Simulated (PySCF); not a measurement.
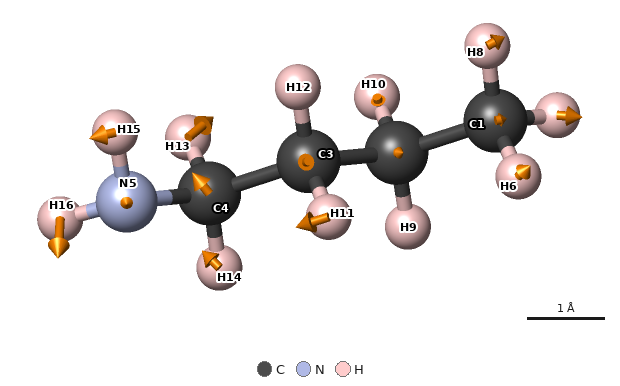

A relaxation of C$_{4}$H$_{11}$N. The starting structure is drawn; orange arrows show the displacements, 10 times their true length. The two geometries are superimposed by the best rigid fit.

A ball-and-stick model, seen from a free direction.

The start comes from MMFF94s.

Level of theory: PBE0-D3(BJ)/def2-SVP geometry optimisation, gas phase in PySCF. 

Q: Which element moves most?

A: Hydrogen: up to 0.070 Å, against 0.036 Å for carbon.

Q: Describe the change and its energy.

A: The largest move after the best rigid fit is that of an H atom, 0.070 Å. By element the largest moves are H 0.070 Å, C 0.036 Å, N 0.014 Å. Some distances before and after: C–H 1.097 → 1.107 Å, C–C 1.528 → 1.519 Å, C–N 1.458 → 1.450 Å. Bond angles that change, for instance: N–C–H 109.3° → 114.3°, C–C–C 111.2° → 113.7°, H–C–H 107.7° → 105.7°. After 3 geometry steps the energy has fallen by 5.59 kJ/mol.

The PBE0-D3(BJ)/def2-SVP geometry optimisation behind this (16 atoms in its input) took 15 s on one thread of Intel Xeon 6975P-C, with a peak memory of 0.48 GiB. The host was shared, so the time is rough.
